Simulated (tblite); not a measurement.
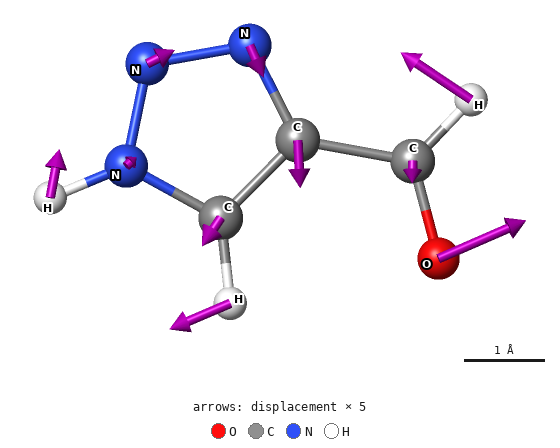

This is a relaxation of C3H3N3O. The starting structure is drawn; purple arrows show the displacements, 5 times their true length. The two geometries are superimposed by the best rigid fit.

The picture is a ball-and-stick view, seen face on.

Method: GFN2-xTB geometry optimisation, gas phase in tblite 0.8.0. 

What did the optimiser do to the structure, and how much energy did it gain?

Answer. The largest move after the best rigid fit is that of the O atom, 0.24 Å. Largest moves by element: O 0.24 Å, H 0.21 Å, C 0.12 Å, N 0.09 Å. Some distances before and after: C–O 1.269 → 1.204 Å, N–N 1.315 → 1.265 Å, C–H 1.069 → 1.104 Å, H–N 1.041 → 1.009 Å. Among the angles between lasting bonds that change: C–C–H 123.4° → 112.8°, O–C–C 114.9° → 124.7°, C–C–C 124.6° → 130.0°. After 24 geometry steps the energy has fallen by 41.3 kJ/mol. The run took 0.07 s on 1 thread of Arm Neoverse V2, on a shared host.
